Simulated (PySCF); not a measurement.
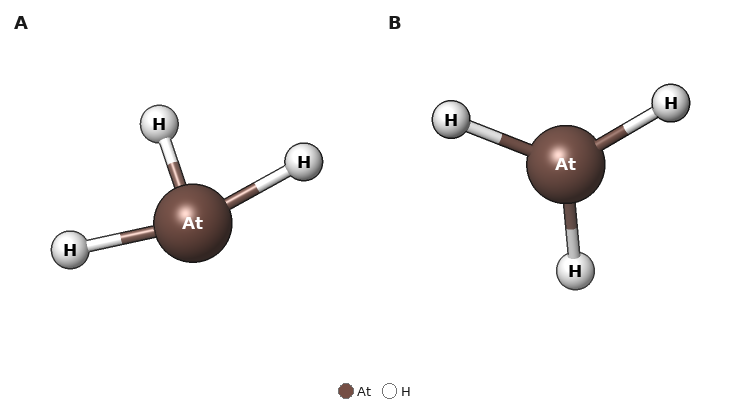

2 stationary structures of one formula. Geometries: PBE0/def2-TZVP with core potentials. Electronic energies: PBE0/def2-TZVP with core potentials (PySCF 2.14.0), without zero-point energy.

Question: Which is lowest in energy, and by how much?

Answer: A is lowest (C2v, a minimum); B lies 20.1 kcal/mol above it (D3h, a saddle point of order 2).

Cost: of two timed runs behind this (inputs of 4 atoms), the shorter took 6 s of wall time and the longer 11 s, on 4 threads (processor not recorded).
